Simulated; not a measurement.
## 1T-GeF2 monolayer in a perpendicular field

Aim: how the 1T-GeF2 monolayer screens a field along its normal, and what the field does to its bands. A positive field points along +c.

Program: an electronic-structure code. Level of theory: plane-wave DFT, PBE-D3(BJ), built-in PAW. Results are calculated unless marked as measured.

## 1. The structure

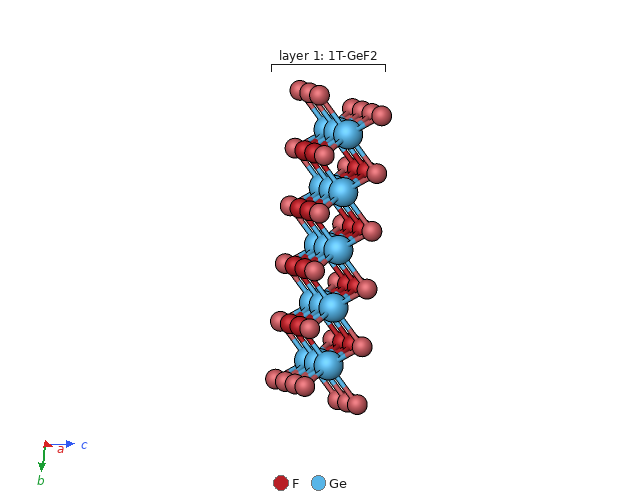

The starting structure, seen from the side, with the c axis across the page (fluorine red, germanium blue). 2×4×1 cells are drawn. Some periodic images of atoms are drawn too.

The cell holds 3 atoms: 2 F and 1 Ge. Its edges and angles: a = 2.413 Å, b = 2.413 Å, c = 35.151 Å, α = 90.0°, β = 90.0°, γ = 120.0°. Vacuum lies along c.

## 2. Relaxing the slab

The starting cell is a guess, so the in-plane lattice and the atoms are relaxed first, with the slab cut off from its images along the normal.

Input file input.yaml:

```yaml
crystal:
  lattice:
    - [2.41304, 0.0, 0.0]
    - [-1.20652, 2.0897539403, 0.0]
    - [0.0, 0.0, 35.1513208612]
  atoms:
    - { symbol: F, position: [0.6666666667, 0.3333333333, 0.4708215679] }
    - { symbol: Ge, position: [0.0, 0.0, 0.5] }
    - { symbol: F, position: [0.3333333333, 0.6666666667, 0.5291784321] }
  periodic: [true, true, false]
kpoints:
  mp_grid: { grid: [18, 18, 1] }
hamiltonian:
  xc: pbe
  dispersion: d3bj
scf:
  occupations: { method: fermi_dirac, width: 0.05 }
  convergence: { dr2_threshold: 1.0e-09 }
relax:
  f_tol: 0.004
  max_steps: 90
  cell: {}
output:
  write_potential: true
  write_density: true
  volumetric_format: npy
```

Command:

```sh
> dft run input.yaml --threads 2 --pin off --max-ram 3072MiB --backend cpu --events-out ev --progress --plain --runs-dir out
```

Numbers of over 12 decimals in the logs are rounded to 6 here.

The program printed:

```text
Warning: relax.cell: scf.convergence.dr2_threshold = 1e-9 eV is looser than the 2.06562725817e-10 eV advised for a relaxation that steers and ends on the stress (1e-10 eV for each atom of the cell: 3, times the square of relax.cell.stress_2d_tol = 0.05 N/m over 12.1 Å (the atoms' height at the walk's start and 5 Å past either face), 4.149e-2 GPa, over a crystal's default 0.05). What an SCF threshold leaves in a stress goes as its square root, and in the free energy as the threshold itself, and one threshold admits the most on a small cell: [figures from the program's tests cut] Set scf.convergence.dr2_threshold to 2.06562725817e-10 eV or tighter. [rest of the remark cut]
Engine: dft, aarch64-unknown-linux-gnu
Pseudopotentials: kind: paw
Pseudopotential: F, paw, valence charge 7, recommended cutoff 420 eV (normal), F.paw
Pseudopotential: Ge, paw, valence charge 14, recommended cutoff 420 eV (normal), Ge.paw
Functional definition: PBE
  parameter kappa = 0.804
  parameter beta = 0.066725
  exchange = pbe_x(kappa = kappa, mu = beta*pi^2/3)
  correlation = pbe_c(beta = beta)
Crystal: 3 atoms, lattice volume = 177.256 Å³
Basis set: ecut = 420 eV, 3375 PW (Γ), exchange–correlation on 36×36×480 points (8 copies of the dense FFT grid, shifted against one another)
Bands: 18, of which v1, the nominal top of the filled ones, is band 14 counted from 1 (13 counted from 0)
Symmetry: 12 space group operations
Space group: P-3m1 (ITA 164), of the structure as read, at distance tolerance 5.6e-5 Å
k-points: 37 of 324
Non-local potential: F, projectors of the file, l = 0: 2, l = 1: 2, l = 2: 1
Non-local potential: Ge, projectors of the file, l = 0: 2, l = 1: 2, l = 2: 3, l = 3: 1
PAW form: soft (Blöchl's): semilocal exchange-correlation on the pseudo side does not see the compensation charge
PAW one-centre angular grid: F, 110 points (default); XC on 64 Gauss nodes
PAW one-centre angular grid: Ge, 590 points (default); XC on 64 Gauss nodes
Initial density: superposition of atomic densities (neutral atoms: chi_scale 0, normalization atom), corrected by the library's trained network
Initial wavefunctions: pseudopotential atomic-orbital guess
Functional: x = pbe(κ = 0.804, μ = 0.219515), c = pbe(β = 0.066725)
SCF iter   1: F=—  HF=-5897.160119 eV  |F-HF|=—  |Δ(HF+E_count)|=         —  Δρ=1.65e-2  dr2=3.79e1  ethr=1.77e-3  ⟨swp⟩=12.8  Hψ=13278  notcnv=0  defer=16
automatic band count: the SCF goes on with 22 bands, as 18 were too few: the levels above may hold too much charge
preconditioner: auto → LDOS  [metal: Δε(μ)=0.052 eV  Ē_g=25.133 eV  σ=0.050 eV  W_gap=0.26  n_scr=22 (ndim 8)  ℏωp=14.8 eV  f_vac=0.853  D(μ)=1.68/eV (n_scr^D=14)  β→1.0]
SCF iter   2: F=—  HF=-5896.939965 eV  |F-HF|=—  |Δ(HF+E_count)|=   2.20e-1  Δρ=1.67e-2  dr2=1.90e1  ethr=1.77e-3  ⟨swp⟩=4.9  Hψ=2035  notcnv=0  defer=58
SCF iter   3: F=—  HF=-5896.507061 eV  |F-HF|=—  |Δ(HF+E_count)|=   4.33e-1  Δρ=8.30e-3  dr2=3.14e-1  ethr=1.77e-3  ⟨swp⟩=7.3  Hψ=2961  notcnv=0  defer=76
SCF iter   4: F=—  HF=-5896.635848 eV  |F-HF|=—  |Δ(HF+E_count)|=   1.29e-1  Δρ=1.96e-3  dr2=1.05e-1  ethr=1.12e-3  ⟨swp⟩=7.3  Hψ=2720  notcnv=0  defer=92
SCF iter   5: F=—  HF=-5896.659930 eV  |F-HF|=—  |Δ(HF+E_count)|=   2.41e-2  Δρ=9.06e-4  dr2=7.59e-2  ethr=3.76e-4  ⟨swp⟩=7.1  Hψ=1711  notcnv=0  defer=88
SCF iter   6: F=—  HF=-5896.644226 eV  |F-HF|=—  |Δ(HF+E_count)|=   1.57e-2  Δρ=8.70e-4  dr2=6.53e-2  ethr=2.71e-4  ⟨swp⟩=4.8  Hψ=1330  notcnv=0  defer=82
SCF iter   7: F=—  HF=-5896.632499 eV  |F-HF|=—  |Δ(HF+E_count)|=   1.17e-2  Δρ=5.50e-4  dr2=4.06e-2  ethr=2.33e-4  ⟨swp⟩=4.8  Hψ=1286  notcnv=0  defer=91
SCF iter   8: F=—  HF=-5896.623502 eV  |F-HF|=—  |Δ(HF+E_count)|=   9.00e-3  Δρ=4.80e-4  dr2=2.67e-2  ethr=1.45e-4  ⟨swp⟩=4.4  Hψ=1102  notcnv=0  defer=88
SCF iter   9: F=—  HF=-5896.618448 eV  |F-HF|=—  |Δ(HF+E_count)|=   5.05e-3  Δρ=4.01e-4  dr2=1.75e-2  ethr=9.55e-5  ⟨swp⟩=4.2  Hψ=1170  notcnv=0  defer=86
SCF iter  10: F=—  HF=-5896.612913 eV  |F-HF|=—  |Δ(HF+E_count)|=   5.54e-3  Δρ=3.25e-4  dr2=9.45e-3  ethr=6.24e-5  ⟨swp⟩=4.6  Hψ=1245  notcnv=0  defer=87
SCF iter  11: F=—  HF=-5896.609306 eV  |F-HF|=—  |Δ(HF+E_count)|=   3.61e-3  Δρ=3.34e-4  dr2=2.10e-3  ethr=3.38e-5  ⟨swp⟩=4.8  Hψ=1320  notcnv=0  defer=93
SCF iter  12: F=—  HF=-5896.610884 eV  |F-HF|=—  |Δ(HF+E_count)|=   1.58e-3  Δρ=2.29e-4  dr2=8.95e-4  ethr=7.49e-6  ⟨swp⟩=5.7  Hψ=1576  notcnv=0  defer=80
SCF iter  13: F=—  HF=-5896.611074 eV  |F-HF|=—  |Δ(HF+E_count)|=   1.90e-4  Δρ=7.89e-5  dr2=1.38e-4  ethr=3.20e-6  ⟨swp⟩=3.4  Hψ=1270  notcnv=0  defer=78
SCF iter  14: F=—  HF=-5896.611102 eV  |F-HF|=—  |Δ(HF+E_count)|=   2.84e-5  Δρ=3.77e-5  dr2=1.00e-5  ethr=4.93e-7  ⟨swp⟩=3.2  Hψ=1294  notcnv=0  defer=79
SCF iter  15: F=—  HF=-5896.611222 eV  |F-HF|=—  |Δ(HF+E_count)|=   1.20e-4  Δρ=9.03e-6  dr2=3.98e-7  ethr=3.58e-8  ⟨swp⟩=3.0  Hψ=1433  notcnv=0  defer=77
SCF iter  16: F=—  HF=-5896.611208 eV  |F-HF|=—  |Δ(HF+E_count)|=   1.39e-5  Δρ=4.62e-6  dr2=1.04e-7  ethr=1.42e-9  ⟨swp⟩=3.9  Hψ=1865  notcnv=0  defer=77
SCF iter  17: F=—  HF=-5896.611208 eV  |F-HF|=—  |Δ(HF+E_count)|=   3.94e-9  Δρ=1.91e-6  dr2=2.86e-8  ethr=3.73e-10  ⟨swp⟩=2.9  Hψ=1461  notcnv=0  defer=77
SCF iter  18: F=-5896.611208 eV  HF=-5896.611208 eV  |F-HF|=1.64e-8  |Δ(HF+E_count)|=   4.69e-9  Δρ=5.19e-7  dr2=4.53e-10  ethr=3.57e-12  ⟨swp⟩=12.6  Hψ=7474  notcnv=0
SCF 1 converged in 18 iterations: F = -5896.611208 eV  dr2 = 4.53e-10
  greatest PAW one-centre occupation: 1.001 electrons in one spin orbital (limit 2), on the Ge atom at site 1 (counted from 0), in its partial waves of l = 2
relax step   1: F+E_penalty+E_count = -5896.61120840 eV  Δ(F+E_penalty+E_count) = +0.000e0 eV  max|allowed force component| = 2.136e1 eV/Å  Δτ_max = 0.0000 Å  P = +139.074 N/m  Ω = 177.256 Å³  fix = [c, alpha, beta]  reactions: c +0.000 N/m  (18 SCF iters, accepted)
Crystal: 3 atoms, lattice volume = 195.096 Å³
Basis set: ecut = 420 eV, 3867 PW (Γ), exchange–correlation on 36×36×480 points (8 copies of the dense FFT grid, shifted against one another)
Bands: 22, of which v1, the nominal top of the filled ones, is band 14 counted from 1 (13 counted from 0)
Initial density: handed on by an earlier stage of this run
Initial wavefunctions: those handed on with the density
iter 1 solved again at ethr=1.67e-3 eV; its pass at ethr=3.10e-3 eV (dr2=4.67e-1 eV) is discarded
SCF iter   1: F=—  HF=-5905.392412 eV  |F-HF|=—  |Δ(HF+E_count)|=         —  Δρ=2.00e-2  dr2=4.69e-1  ethr=1.67e-3  ⟨swp⟩=1.8  Hψ=7405  notcnv=0
[...]
relax step  25: F+E_penalty+E_count = -5911.90274647 eV  Δ(F+E_penalty+E_count) = -3.042e-4 eV  max|allowed force component| = 3.832e-2 eV/Å  Δτ_max = 0.0323 Å  P = +0.209 N/m  Ω = 393.340 Å³  energy of the carried Pulay correction = -1.114e-2 eV  fix = [c, alpha, beta]  reactions: c +0.000 N/m  (7 SCF iters, accepted)
relax step  26: F+E_penalty+E_count = -5911.90238897 eV  Δ(F+E_penalty+E_count) = +3.575e-4 eV  max|allowed force component| = 1.400e-2 eV/Å  Δτ_max = 0.0056 Å  P = -0.098 N/m  Ω = 394.230 Å³  energy of the carried Pulay correction = -1.174e-2 eV  fix = [c, alpha, beta]  reactions: c -0.000 N/m  (6 SCF iters, accepted)
relax step  27: F+E_penalty+E_count = -5911.90272307 eV  Δ(F+E_penalty+E_count) = -3.341e-4 eV  max|allowed force component| = 2.728e-3 eV/Å  Δτ_max = 0.0011 Å  P = +0.014 N/m  Ω = 393.797 Å³  energy of the carried Pulay correction = -1.145e-2 eV  fix = [c, alpha, beta]  reactions: c +0.000 N/m  (6 SCF iters, accepted)
relax step  28: F+E_penalty+E_count = -5911.91605000 eV  Δ(F+E_penalty+E_count) = -1.333e-2 eV  max|allowed force component| = 3.677e-3 eV/Å  Δτ_max = 0.0000 Å  P = +0.127 N/m  Ω = 393.797 Å³  fix = [c, alpha, beta]  reactions: c +0.000 N/m  stress off target by 1.27e-1 N/m on what of the cell is left free  SCF on the basis re-selected at this cell (its energy is not comparable with the rows above)  (8 SCF iters)
relax step  29: F+E_penalty+E_count = -5911.91534368 eV  Δ(F+E_penalty+E_count) = +7.063e-4 eV  max|allowed force component| = 1.090e-2 eV/Å  Δτ_max = 0.0095 Å  P = -0.005 N/m  Ω = 395.854 Å³  energy of the carried Pulay correction = -7.915e-4 eV  fix = [c, alpha, beta]  reactions: c -0.000 N/m  (7 SCF iters, accepted)
relax step  30: F+E_penalty+E_count = -5911.91566120 eV  Δ(F+E_penalty+E_count) = -3.175e-4 eV  max|allowed force component| = 5.280e-5 eV/Å  Δτ_max = 0.0046 Å  P = +0.000 N/m  Ω = 395.177 Å³  energy of the carried Pulay correction = -5.267e-4 eV  fix = [c, alpha, beta]  reactions: c +0.000 N/m  (6 SCF iters, accepted)
iter 1 solved again at ethr=4.13e-7 eV; its pass at ethr=3.10e-3 eV (dr2=1.16e-4 eV) is discarded
SCF iter   1: F=—  HF=-5911.913556 eV  |F-HF|=—  |Δ(HF+E_count)|=         —  Δρ=7.29e-5  dr2=5.09e-7  ethr=4.13e-7  ⟨swp⟩=5.4  Hψ=7704  notcnv=0
preconditioner: auto → Resta (q_TF=auto, 1.755 Å⁻¹)  ε∞=1.2  [insulator: Δε(μ)=2.740 eV  Ē_g=20.897 eV  σ=0.050 eV  W_gap=1.00  n_scr=18 (ndim 8)  ℏωp=9.9 eV  f_vac=0.862  D(μ)=0.00/eV (n_scr^D=0)  ε∞_Penn≈1.2  vacuum switching on, ρ_ref=3.2e-2 e/Å³]
SCF iter   2: F=—  HF=-5911.915191 eV  |F-HF|=—  |Δ(HF+E_count)|=   1.64e-3  Δρ=3.63e-5  dr2=1.30e-7  ethr=1.82e-9  ⟨swp⟩=3.1  Hψ=1820  notcnv=0
SCF iter   3: F=—  HF=-5911.916152 eV  |F-HF|=—  |Δ(HF+E_count)|=   9.60e-4  Δρ=6.86e-6  dr2=6.58e-8  ethr=4.66e-10  ⟨swp⟩=4.1  Hψ=1920  notcnv=0  defer=1
SCF iter   4: F=—  HF=-5911.916213 eV  |F-HF|=—  |Δ(HF+E_count)|=   6.14e-5  Δρ=1.10e-6  dr2=2.52e-9  ethr=2.35e-10  ⟨swp⟩=3.2  Hψ=1783  notcnv=0  defer=5
iter 5 met the thresholds in force, and the SCF goes on: an eigenvalue changes by 12.01 meV, over its tolerance of 1.08 meV (output.eigenvalues, Limitations)
SCF iter   5: F=-5911.916216 eV  HF=-5911.916215 eV  |F-HF|=9.89e-7  |Δ(HF+E_count)|=   2.19e-6  Δρ=2.94e-7  dr2=1.85e-10  ethr=3.57e-12  ⟨swp⟩=19.2  Hψ=6618  notcnv=0
iter 6 met the thresholds in force, and the SCF goes on: an eigenvalue changes by 5.00 meV, over its tolerance of 1.02 meV (output.eigenvalues, Limitations)
SCF iter   6: F=-5911.916216 eV  HF=-5911.916216 eV  |F-HF|=1.95e-8  |Δ(HF+E_count)|=   9.69e-7  Δρ=4.20e-8  dr2=6.74e-12  ethr=1.00e-12  ⟨swp⟩=10.8  Hψ=5159  notcnv=0
Mixer restart at iter 6: flushing history
SCF iter   7: F=-5911.916216 eV  HF=-5911.916216 eV  |F-HF|=6.46e-11  |Δ(HF+E_count)|=   1.95e-8  Δρ=2.67e-8  dr2=1.85e-12  ethr=1.00e-12  ⟨swp⟩=8.5  Hψ=4439  notcnv=0
SCF 31 converged in 7 iterations: F = -5911.916216 eV  dr2 = 1.85e-12
relax step  31: F+E_penalty+E_count = -5911.91621645 eV  Δ(F+E_penalty+E_count) = -5.553e-4 eV  max|allowed force component| = 9.939e-5 eV/Å  Δτ_max = 0.0000 Å  P = +0.005 N/m  Ω = 395.177 Å³  fix = [c, alpha, beta]  reactions: c +0.000 N/m  stress off target by 4.71e-3 N/m on what of the cell is left free  SCF on the basis re-selected at this cell (its energy is not comparable with the rows above)  (7 SCF iters)
basis re-selected at this cell: Δ(F+E_penalty+E_count) = -5.553e-4 eV, ΔP = +0.004 N/m vs the last step (what re-selecting the basis moved, of the pressure what is left beyond the Pulay correction that the steps carried, after the strain that the cell walked since its last selection, with what the two solves' SCF thresholds leave and, on support functions, any second-order correction that the steps lacked; it is no m [...]
WARN: The output density's exchange-correlation potential varies sharply where the density is thin. Do not read a vacuum level from v_tot or v_xc, or from such a field of the output density. On a cell that repeats whose density bears no net charge and no dipole along the vacuum's axis use v_es (v_loc + v_h of the components); under efield.dipole_correction with no amplitude use v_es + v_field, which holds any externa [...]
SCF converged after 7 iterations
an eigenvalue changed by more than its tolerance at an iteration that met the thresholds in force, so the SCF went on 2 times, its first undamped step at iteration 6: the last check found none over its tolerance
Free energy (F): -5911.916216 eV
Harris-Foulkes:  -5911.916216 eV  (|F-HF|=6.46e-11)
Internal energy: -5911.916216 eV  (E = F + TS)
E sigma→0 (E₀):  -5911.916216 eV
Fermi energy:    -5.580427 eV
--- Per-component energies (eV) ---
  E_band       = -568.779173
  E_kinetic    = 518.064666
  E_local      = -53000.606026  (includes V_loc(G=0)·N_el)
  E_nonlocal   = 557.158422
  E_hartree    = 26025.318378
  E_xc         = -233.777720
  E_vxc        = -266.736677  (∫ρ·V_xc dr)
  E_paw        = -2411.060098  (= ΣΔE_a)
  E_vpaw       = -427.300769  (= ΣTr[D̂ρ^β])
  E_aug_tail   = 0.004542  (compensation charges beyond the density's cutoff)
  E_ewald      = 22633.188535
  E_disp       = -0.206917  (pairwise vdW)
  E_smearing   = -0.000000  (= −TS)
  E_closure    = 0.000000  (closes the sum)
  Σ components = -5911.916216   (vs F -5911.916216, Δ=0.00e0)
--- Forces (eV/Å), atoms counted from 1 ---
  atom   1  F      0.00000000    -0.00000000    -0.00009939
  atom   2  Ge     0.00000000    -0.00000000     0.00000000
  atom   3  F      0.00000000     0.00000000     0.00009939
  max |Σ_I F_I| component: 2.71e-20 eV/Å
--- 2D stress c σ (N/m, compression-positive) ---
        0.004714       0.000000      -0.000000
        0.000000       0.004714      -0.000000
       -0.000000      -0.000000       0.000000
  P = ½ c Tr σ = 0.0047 N/m
--- Band table (eV; the first three rows and the last of 37) ---
  k-point 0: bands = [... 10 lower, -10.2001, -10.2001, -9.5862, -8.8533, -4.2474, -0.5935 (-0.5935°), -0.5935 (-0.5935°), -0.4004 (-0.4007°), ... 4 higher]
  k-point 1: bands = [... 10 lower, -10.1581, -10.1336, -9.5680, -8.7778, -4.1891, -0.7640 (-0.7640°), -0.5705 (-0.5705°), -0.2873 (-0.2876°), ... 4 higher]
  k-point 2: bands = [... 10 lower, -10.1421, -10.0560, -9.5312, -8.5807, -4.0239, -1.0652 (-1.0652°), -0.5051 (-0.5051°), -0.1068 (-0.1074°), ... 4 higher]
  k-point 36: bands = [... 10 lower, -10.6092, -9.5854, -9.5854, -6.9872, -1.8667, -1.3209, -1.3209, 3.5281 (3.5281°), ... 4 higher]
  ° read free of the cell's end (the report's vacuum.weakly_bound_levels)
--- Relaxed structure (26 steps of the walk, 25 accepted, 5 SCFs on fresh bases) ---
  F+E_penalty+E_count = -5911.91621645 eV   max|allowed force component| = 9.939e-5 eV/Å   (the final SCF, on the basis selected at the relaxed cell)
  cell:  # Å, volume = 395.1770 Å³
    - [3.602962, 0, 0]
    - [-1.801481, 3.120257, 0]
    - [0, 0, 35.1513208612]
  atoms:
    - { symbol: F, position: [0.666667, 0.333333, 0.471816] }
    - { symbol: Ge, position: [0, 0, 0.500000] }
    - { symbol: F, position: [0.333333, 0.666667, 0.528184] }
```

Run time: 2.4 min. Hardware: 2 threads of Arm Neoverse V2, shared host; peak memory 0.72 GiB.

The steps of the relaxation (22 of 31):

```
step  energy less that of the first step (eV)  largest force component (eV/Å)  volume (Å³)
   1                                   0.0000                         21.3605       177.26
   2                                  -8.6093                         10.6383       195.10
   4                                 -13.1898                          1.2323       232.16
   5                                 -13.3338                          0.2923       246.00
   7                                 -13.3447                          0.0101       243.57
   8                                 -13.3447                          0.0001       243.54
  10                                 -14.2709                          0.0518       264.21
  11                                 -14.5310                          0.1596       285.77
  12                                 -14.6565                          0.1453       308.14
  14                                 -14.6621                          0.0169       315.88
  15                                 -14.6623                          0.0049       315.80
 17*                                 -14.9594                          0.0013       315.84
  18                                 -15.1194                          0.0092       339.12
  20                                 -15.1833                          0.0180       373.05
  21                                 -15.1847                          0.0032       371.90
 22*                                 -15.2738                          0.0038       371.90
  24                                 -15.2674                          0.2626       402.01
  25                                 -15.2915                          0.0383       393.34
  27                                 -15.2915                          0.0027       393.80
 28*                                 -15.3048                          0.0037       393.80
  30                                 -15.3045                          0.0001       395.18
 31*                                 -15.3050                          0.0001       395.18
```

Relaxation steps marked * repeat the geometry before them on a plane-wave basis chosen anew for their cell, so energy and pressure can jump there. Other such steps can lie between the rows shown. Relaxation step 24 was tried and not accepted.

The run keeps the 12 symmetry operations that it works with, so distortions that break them were not tested.

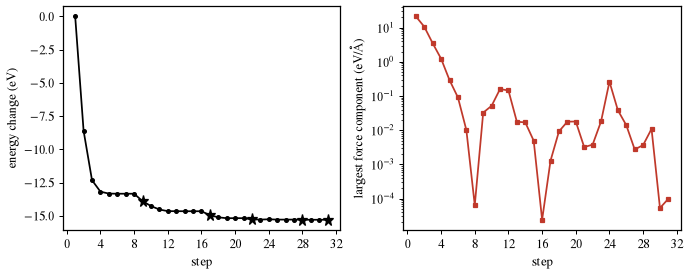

Energy and largest force along the relaxation. Stars mark steps on a basis chosen anew.

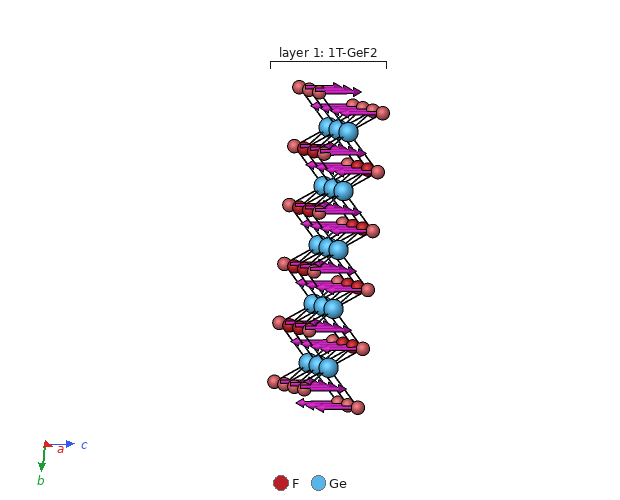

Displacements in the relaxation, exaggerated, measured against the changing cell; the longest in the cell stands for 0.03 Å. 2×4×1 cells are drawn. Some periodic images of atoms are drawn too.

```
cell as run  before  after   change
      a (Å)   2.413  3.603  +49.3 %
      b (Å)   2.413  3.603  +49.3 %
```

The atoms that moved most (Å, along periodic axes as changes of fractional coordinates times the final cell, across vacuum about the mean position):

```
atom     dx     dy      dz  length
  F1  0.000  0.000   0.035   0.035
  F3  0.000  0.000  -0.035   0.035
```

Final coordinates:

```cif
data_structure
_symmetry_space_group_name_H-M 'P 1'
_symmetry_Int_Tables_number 1
_cell_length_a 3.6030
_cell_length_b 3.6030
_cell_length_c 35.1513
_cell_angle_alpha 90.000
_cell_angle_beta 90.000
_cell_angle_gamma 120.000
_cell_volume 395.18
loop_
_atom_site_label
_atom_site_type_symbol
_atom_site_fract_x
_atom_site_fract_y
_atom_site_fract_z
_atom_site_occupancy
F1 F 0.66667 0.33333 0.47182 1
Ge2 Ge 0.00000 0.00000 0.50000 1
F3 F 0.33333 0.66667 0.52818 1
```

This step gave:

```yaml
gap_on_the_k_mesh: 2.740 eV
```

The lattice constant a goes from 2.413 to 3.603 Å.

(Continued in part 2 of 2.)

[Logs are printed without paths, hosts, clocks, repeated set-up lines and the standing remarks that a program may print on its own settings, such as how far it seeks lower states.]

[Hosts, paths, dates, database ids (printed as entryN), source tags and the programs' standing remarks are cut or masked in the printed files.]

[Maps of the electrostatic potential energy from the program leave out the sawtooth potential of an applied field or a dipole correction, so their vacuum need not be flat; planar profiles and work functions include it.]
